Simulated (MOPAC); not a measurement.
**CHClGaNO (charge +1): geometry relaxation (part 1 of 2)**

The run: geometry relaxation of CHClGaNO, charge +1, multiplicity 2. Method and program: PM7, unrestricted, dispersion built in (MOPAC 23.2.5).

The geometry was optimised with PM7.

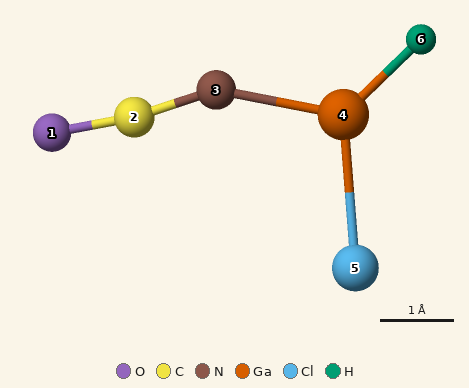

*The starting structure (ball-and-stick view, seen at a tilt; atoms are numbered from 1 in the order of the input). Sticks mark near contacts.*

Bond lengths as drawn: Cl–Ga 2.13 Å, C–N 1.21 Å, C–O 1.17 Å, Ga–H 1.51 Å and Ga–N 1.82 Å.

## Results in brief

| quantity | value |
| --- | --- |
| outcome | converged |
| total energy | −34.402612 hartree |
| dispersion energy | −0.000499 hartree |
| heat of formation | 161.04 kcal/mol |
| basis functions | 26 |
| largest force | 0.001 eV/Å |
| ⟨S²⟩ | 0.801 |
| hardware | 1 thread of Arm Neoverse N1, 54 GiB of memory available, shared host |
| peak memory | 0.073 GiB |

## Remarks

MOPAC's energies along a path are heats of formation.

## Input file (job.mop)
```
PM7 CYCLES=300 DISP GNORM=0.05 UHF DOUBLET CHARGE=1 AUX(PRECISION=9) THREADS=1
CHClGaNO charge 1

O     -0.758403 +1    -2.647515 +1    -0.716493 +1
C     -0.610322 +1    -1.513003 +1    -0.451854 +1
N     -0.614724 +1    -0.325346 +1    -0.212956 +1
Ga     0.237604 +1     1.196488 +1     0.296335 +1
Cl     2.253435 +1     0.619088 +1     0.665004 +1
H     -0.399463 +1     2.557268 +1     0.416027 +1
```

Launched with:
```bash
mopac job.mop
```

## Log
```
MOPAC v23.2.5
PM7 CALCULATION RESULTS

 *  PM7        - The PM7 Hamiltonian to be used
 *  DOUBLET    - SPIN STATE DEFINED AS A DOUBLET
 *  UHF        - UNRESTRICTED HARTREE-FOCK CALCULATION
 *
 *
 *
 *                 CHARGE ON SYSTEM = +1
 *
 *
 *
 *  THREADS=1  - MULTI-THREADING NOT USED
 *  CYCLES=    - DO A MAXIMUM OF 300 STEPS
 *  GNORM      - EXIT WHEN GRADIENT NORM DROPS BELOW 0.050
 *  AUX        - OUTPUT AUXILIARY INFORMATION
 *  DISP       - PRINT DISPERSION AND HYDROGEN BOND ENERGIES
PM7 CYCLES=300 DISP GNORM=0.05 UHF DOUBLET CHARGE=1 AUX(PRECISION=9) THREADS=1
 CHClGaNO charge 1

   ATOM   CHEMICAL          X               Y               Z
  NUMBER   SYMBOL      (ANGSTROMS)     (ANGSTROMS)     (ANGSTROMS)

     1       O         -0.75840300  *  -2.64751500  *  -0.71649300  *
     2       C         -0.61032200  *  -1.51300300  *  -0.45185400  *
     3       N         -0.61472400  *  -0.32534600  *  -0.21295600  *
     4      Ga          0.23760400  *   1.19648800  *   0.29633500  *
     5      Cl          2.25343500  *   0.61908800  *   0.66500400  *
     6       H         -0.39946300  *   2.55726800  *   0.41602700  *

          CARTESIAN COORDINATES

    NO.       ATOM           X           Y           Z

     1         O         -0.7584     -2.6475     -0.7165
     2         C         -0.6103     -1.5130     -0.4519
     3         N         -0.6147     -0.3253     -0.2130
     4        Ga          0.2376      1.1965      0.2963
     5        Cl          2.2534      0.6191      0.6650
     6         H         -0.3995      2.5573      0.4160

           Empirical Formula: C H N O Ga Cl  =     6 atoms

      MOLECULAR POINT GROUP   :   Cs

 DOUBLET STATE CALCULATION

          UHF CALCULATION, NO. OF ALPHA ELECTRONS =   13
                           NO. OF BETA  ELECTRONS =   12

          Geometry optimization using EF

          DIAGONAL MATRIX USED AS START HESSIAN
```

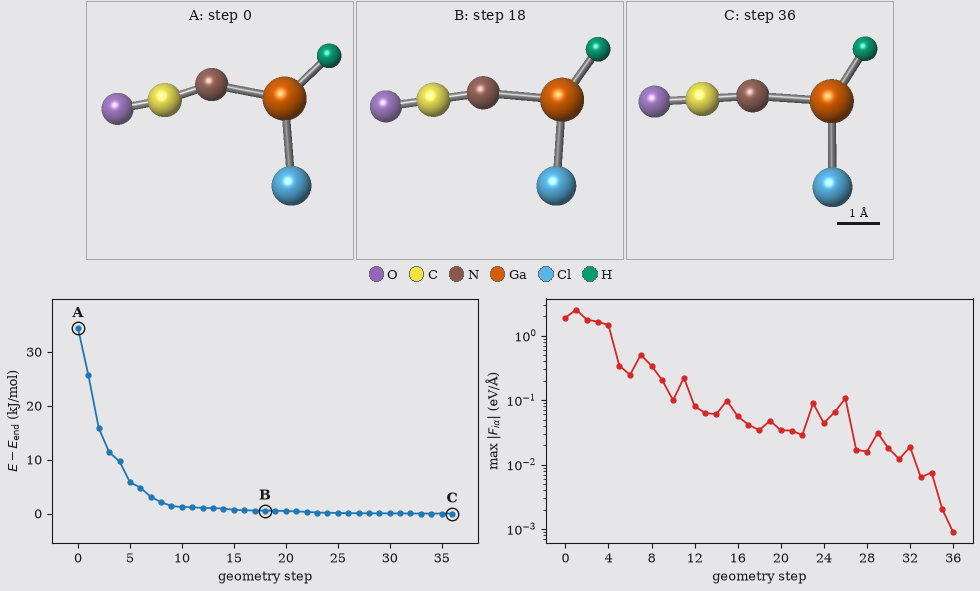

*Frames of the relaxation (ball-and-stick view, seen at a tilt) above the curves, on which the letters mark them (steps are counted from 0).*

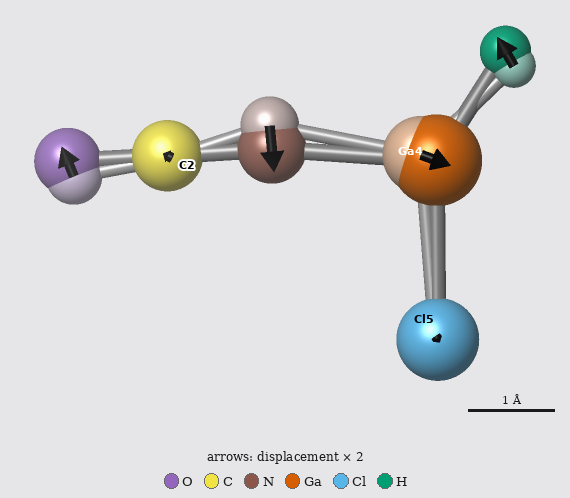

*Start (faint) and end (solid) with the displacements as black arrows, magnified 2 times (ball-and-stick view, seen at a tilt). The two geometries are laid on each other by the best rigid fit.*

Over 36 geometry steps the energy falls by 34.4 kJ/mol. Largest force component: 1.9 eV/Å at the start, 0.0009 eV/Å at the end. The largest move after the best rigid fit is that of N3, 0.27 Å. Largest moves by element: N 0.27 Å, H 0.20 Å, O 0.19 Å, Ga 0.19 Å, C 0.06 Å, Cl 0.04 Å. Among the contacts that change: N3–Ga4 1.817 → 1.939 Å, Ga4–Cl5 2.129 → 2.095 Å, C2–N3 1.211 → 1.233 Å, Ga4–H6 1.507 → 1.514 Å. Among the angles that change: C2–N3–Ga4 151.0° → 172.5°, Cl5–Ga4–H6 129.1° → 146.9°, N3–Ga4–Cl5 105.4° → 94.4°. (Atoms are counted from 1 in the order of the input.)

```
 CYCLE:     1 TIME:   0.031 TIME LEFT:  2.00D  GRAD.:    74.978 HEAT:  169.2644
 CYCLE:     2 TIME:   0.008 TIME LEFT:  2.00D  GRAD.:    95.550 HEAT:  167.1876
 CYCLE:     3 TIME:   0.008 TIME LEFT:  2.00D  GRAD.:    71.893 HEAT:  164.8320
 CYCLE:     4 TIME:   0.008 TIME LEFT:  2.00D  GRAD.:    56.221 HEAT:  163.7607
 CYCLE:     5 TIME:   0.000 TIME LEFT:  2.00D  GRAD.:    55.925 HEAT:  163.3584
 CYCLE:     6 TIME:   0.008 TIME LEFT:  2.00D  GRAD.:    16.523 HEAT:  162.4330
 CYCLE:     7 TIME:   0.000 TIME LEFT:  2.00D  GRAD.:    11.329 HEAT:  162.1956
 CYCLE:     8 TIME:   0.008 TIME LEFT:  2.00D  GRAD.:    17.013 HEAT:  161.7870
 CYCLE:     9 TIME:   0.000 TIME LEFT:  2.00D  GRAD.:    11.720 HEAT:  161.5467
 CYCLE:    10 TIME:   0.008 TIME LEFT:  2.00D  GRAD.:     8.198 HEAT:  161.3733
 CYCLE:    11 TIME:   0.000 TIME LEFT:  2.00D  GRAD.:     5.195 HEAT:  161.3321
 CYCLE:    12 TIME:   0.008 TIME LEFT:  2.00D  GRAD.:     9.261 HEAT:  161.3168
 CYCLE:    13 TIME:   0.008 TIME LEFT:  2.00D  GRAD.:     3.758 HEAT:  161.2942
 CYCLE:    14 TIME:   0.000 TIME LEFT:  2.00D  GRAD.:     2.667 HEAT:  161.2835
 CYCLE:    15 TIME:   0.008 TIME LEFT:  2.00D  GRAD.:     2.548 HEAT:  161.2623
 CYCLE:    16 TIME:   0.000 TIME LEFT:  2.00D  GRAD.:     3.799 HEAT:  161.2054
 CYCLE:    17 TIME:   0.008 TIME LEFT:  2.00D  GRAD.:     2.598 HEAT:  161.1895
 CYCLE:    18 TIME:   0.008 TIME LEFT:  2.00D  GRAD.:     2.194 HEAT:  161.1754
 CYCLE:    19 TIME:   0.000 TIME LEFT:  2.00D  GRAD.:     1.747 HEAT:  161.1708
 CYCLE:    20 TIME:   0.008 TIME LEFT:  2.00D  GRAD.:     2.134 HEAT:  161.1675
 CYCLE:    21 TIME:   0.000 TIME LEFT:  2.00D  GRAD.:     1.426 HEAT:  161.1536
 CYCLE:    22 TIME:   0.008 TIME LEFT:  2.00D  GRAD.:     1.528 HEAT:  161.1362
 CYCLE:    23 TIME:   0.000 TIME LEFT:  2.00D  GRAD.:     1.576 HEAT:  161.1173
 CYCLE:    24 TIME:   0.008 TIME LEFT:  2.00D  GRAD.:     3.387 HEAT:  161.0862
 CYCLE:    25 TIME:   0.008 TIME LEFT:  2.00D  GRAD.:     2.186 HEAT:  161.0749
 CYCLE:    26 TIME:   0.000 TIME LEFT:  2.00D  GRAD.:     2.364 HEAT:  161.0690
 CYCLE:    27 TIME:   0.008 TIME LEFT:  2.00D  GRAD.:     3.649 HEAT:  161.0567
 CYCLE:    28 TIME:   0.000 TIME LEFT:  2.00D  GRAD.:     0.716 HEAT:  161.0530
 CYCLE:    29 TIME:   0.008 TIME LEFT:  2.00D  GRAD.:     0.662 HEAT:  161.0510
 CYCLE:    30 TIME:   0.016 TIME LEFT:  2.00D  GRAD.:     1.671 HEAT:  161.0512
 CYCLE:    31 TIME:   0.000 TIME LEFT:  2.00D  GRAD.:     0.975 HEAT:  161.0479
 CYCLE:    32 TIME:   0.008 TIME LEFT:  2.00D  GRAD.:     0.658 HEAT:  161.0458
 CYCLE:    33 TIME:   0.000 TIME LEFT:  2.00D  GRAD.:     0.874 HEAT:  161.0439
 CYCLE:    34 TIME:   0.008 TIME LEFT:  2.00D  GRAD.:     0.227 HEAT:  161.0415
 CYCLE:    35 TIME:   0.008 TIME LEFT:  2.00D  GRAD.:     0.338 HEAT:  161.0410
 CYCLE:    36 TIME:   0.000 TIME LEFT:  2.00D  GRAD.:     0.107 HEAT:  161.0409
 CYCLE:    37 TIME:   0.000 TIME LEFT:  2.00D  GRAD.:     0.038 HEAT:  161.0409

     GRADIENT =  0.03803 IS LESS THAN CUTOFF =  0.05000

 -------------------------------------------------------------------------------
 PM7 CYCLES=300 DISP GNORM=0.05 UHF DOUBLET CHARGE=1 AUX(PRECISION=9) THREADS=1
 CHClGaNO charge 1

     GEOMETRY OPTIMISED USING EIGENVECTOR FOLLOWING (EF).
     SCF FIELD WAS ACHIEVED

                              PM7 CALCULATION

          FINAL HEAT OF FORMATION =        161.04089 KCAL/MOL =     673.79510 KJ/MOL

          TOTAL ENERGY            =     -21587.96461 KCAL/MOL = ELECTRONIC ENERGY + CORE-CORE REPULSION
          ENERGY OF ATOMS         =      21749.31850 KCAL/MOL
                              SUM =        161.35389 KCAL/MOL
          DISPERSION ENERGY       =         -0.31300 KCAL/MOL
                              SUM =        161.04089 KCAL/MOL = FINAL HEAT OF FORMATION

          TOTAL ENERGY            =       -936.14275 EV
          ELECTRONIC ENERGY       =      -2324.21272 EV
          CORE-CORE REPULSION     =       1388.06997 EV
          COSMO AREA              =        126.09 SQUARE ANGSTROMS
          COSMO VOLUME            =        110.39 CUBIC ANGSTROMS

          GRADIENT NORM           =          0.03803          =       0.01553 PER ATOM
          IONIZATION POTENTIAL    =         15.895823 EV
          ALPHA SOMO LUMO (EV)    =        -15.917 -5.646
          BETA  SOMO LUMO (EV)    =        -15.896 -9.204
          NO. OF ALPHA ELECTRONS  =         13
          NO. OF BETA  ELECTRONS  =         12
          MOLECULAR WEIGHT        =        148.2130         POINT GROUP:  Cs

          MOLECULAR DIMENSIONS (Angstroms)

            Atom       Atom       Distance
            H     6    O     1     5.31130
           Cl     5    O     1     3.07765
            O     1    N     3     0.00097

          SCF CALCULATIONS        =         43

          WALL-CLOCK TIME         =      0.219 SECONDS
          COMPUTATION TIME        =      0.221 SECONDS

   ATOM   CHEMICAL          X               Y               Z
  NUMBER   SYMBOL      (ANGSTROMS)     (ANGSTROMS)     (ANGSTROMS)

     1       O         -0.92140056  *  -2.71393780  *  -0.76875790  *
     2       C         -0.65468564  *  -1.60561326  *  -0.48209365  *
     3       N         -0.38389275  *  -0.44048294  *  -0.18352957  *
     4      Ga          0.27768615  *   1.30853183  *   0.32810441  *
     5      Cl          2.23562388  *   0.64636537  *   0.66914827  *
     6       H         -0.68517042  *   2.47706885  *   0.33011827  *

                             CARTESIAN COORDINATES

   1    O       -0.921400557    -2.713937803    -0.768757904
   2    C       -0.654685637    -1.605613261    -0.482093654
   3    N       -0.383892749    -0.440482936    -0.183529568
   4   Ga        0.277686151     1.308531834     0.328104413
   5   Cl        2.235623876     0.646365369     0.669148270
   6    H       -0.685170424     2.477068854     0.330118266

           Empirical Formula: C H N O Ga Cl  =     6 atoms

      MOLECULAR POINT GROUP   :   Cs

          ALPHA EIGENVALUES
 -42.47728 -40.54123 -30.88632 -27.60309 -24.18367 -23.04967 -22.44182 -20.71633
 -19.07231 -17.78871 -17.23627 -15.97184 -15.91688  -5.64576  -5.56208  -5.32575
  -4.57588  -4.37342  -3.04290  -1.86540  -1.11034  64.76194  65.04985  65.05031
  66.13533  66.14183

           BETA EIGENVALUES
 -40.82810 -39.06355 -30.72866 -26.95393 -23.69988 -22.17954 -21.42129 -20.25423
 -17.45257 -16.95681 -15.95131 -15.89582  -9.20446  -5.56122  -5.11210  -4.62817
  -4.42610  -3.95226  -2.70880  -1.77887  -0.77859  64.78837  65.07030  65.07486
  66.13853  66.14619

              NET ATOMIC CHARGES AND DIPOLE CONTRIBUTIONS

  ATOM NO.   TYPE          CHARGE      No. of ELECS.   s-Pop       p-Pop       d-Pop
    1          O           0.123783        5.8762     1.89423     3.98199
    2          C           0.467010        3.5330     1.08046     2.45253
    3          N          -0.321795        5.3218     1.70269     3.61910
    4         Ga           0.707465        2.2925     1.21846     1.07408
    5         Cl          -0.154665        7.1547     1.99112     5.15956     0.00399
    6          H           0.178202        0.8218     0.82180
 DIPOLE           X         Y         Z       TOTAL
 POINT-CHG.    -4.994     0.004    -1.206     5.137
 HYBRID         0.102    -1.434    -0.263     1.461
 SUM           -4.892    -1.430    -1.469     5.304

          ATOMIC ORBITAL ELECTRON POPULATIONS

     Atom    s        px        py        pz      x^2-y^2     xz        z^2       yz        xy
    1  O   1.89423   1.24548   1.12935   1.60716
    2  C   1.08046   0.82566   0.82877   0.79810
    3  N   1.70269   1.00345   1.12777   1.48789
    4 Ga   1.21846   0.53940   0.44104   0.09364
    5 Cl   1.99112   1.32946   1.89928   1.93082   0.00153   0.00052   0.00074   0.00009   0.00112
    6  H   0.82180

                    (SZ)    =    0.500000
                    (S**2)  =    0.800760

          ATOMIC ORBITAL SPIN POPULATIONS

    Atom   Total    s     px     py     pz   x^2-y^2  xz     z^2    yz     xy
         Atomic
    1  O  0.4481  0.010  0.397  0.037  0.005
    2  C -0.2817 -0.020 -0.167 -0.035 -0.060
    3  N  0.8329  0.025  0.639  0.082  0.086
    4 Ga -0.0305 -0.001 -0.009 -0.018 -0.003
    5 Cl  0.0305 -0.000  0.031 -0.002  0.002 -0.000  0.000 -0.000  0.000  0.000
    6  H  0.0008  0.001

 *                    *
 * JOB ENDED NORMALLY *
 *                    *

 TOTAL JOB TIME:             0.23 SECONDS

 == MOPAC DONE ==
```

## Trajectory as extended XYZ (Å, eV, eV/Å), 34 of the 37 frames kept, from step=0 to step=36
```
6
Properties=species:S:1:pos:R:3:forces:R:3 step=0 energy=7.34000
O    -0.7584   -2.6475   -0.7165    0.1541  -0.7240  -0.1208
C    -0.6103   -1.5130   -0.4519   -0.9530  -1.6247  -0.5134
N    -0.6147   -0.3253   -0.2130    0.5633   0.5126   0.1975
Ga    0.2376    1.1965    0.2963    1.0342   1.9011   0.6466
Cl    2.2534    0.6191    0.6650   -0.5718  -0.2066  -0.1867
H    -0.3995    2.5573    0.4160   -0.2268   0.1416  -0.0231
6
Properties=species:S:1:pos:R:3:forces:R:3 step=1 energy=7.24994
O    -0.7556   -2.6727   -0.7181    0.0296  -1.4043  -0.2935
C    -0.6257   -1.5582   -0.4699   -0.5965   2.5380   0.4214
N    -0.6070   -0.3193   -0.2093    0.5519  -2.3147  -0.3683
Ga    0.2489    1.2313    0.3072    0.8685   0.7616   0.3579
Cl    2.2406    0.6094    0.6596   -0.3667  -0.2352  -0.1353
H    -0.4038    2.5593    0.4125   -0.4867   0.6545   0.0179
6
Properties=species:S:1:pos:R:3:forces:R:3 step=2 energy=7.14779
O    -0.7523   -2.7283   -0.7285    0.1702   1.7660   0.3783
C    -0.6515   -1.5572   -0.4728   -0.5484  -1.6845  -0.4420
N    -0.5924   -0.3593   -0.2191    0.7446  -0.2269   0.1272
Ga    0.2685    1.2831    0.3245    0.4351  -0.6652  -0.0422
Cl    2.2186    0.5960    0.6508   -0.0310  -0.2699  -0.0562
H    -0.4153    2.5743    0.4090   -0.7705   1.0805   0.0348
6
Properties=species:S:1:pos:R:3:forces:R:3 step=3 energy=7.10134
O    -0.7490   -2.7074   -0.7218   -0.1149  -1.1687  -0.2782
C    -0.6638   -1.5691   -0.4810   -0.2967  -0.3808  -0.1148
N    -0.5805   -0.3823   -0.2208    0.8430   1.6553   0.5269
Ga    0.2739    1.2851    0.3268   -0.2339  -0.1064  -0.1027
Cl    2.2108    0.5960    0.6487    0.2013  -0.3432  -0.0141
H    -0.4293    2.6014    0.4099   -0.3988   0.3438  -0.0170
6
Properties=species:S:1:pos:R:3:forces:R:3 step=4 energy=7.08389
O    -0.7464   -2.7207   -0.7323   -0.1253   0.4066   0.0267
C    -0.6804   -1.5762   -0.4869    0.1579   0.8381   0.2876
N    -0.5536   -0.3639   -0.1905    0.1446  -1.4573  -0.3150
Ga    0.2737    1.2836    0.3203   -0.6579   1.2256   0.0829
Cl    2.2059    0.5923    0.6491    0.3129  -0.3381   0.0075
H    -0.4516    2.6454    0.4105    0.1677  -0.6749  -0.0896
```
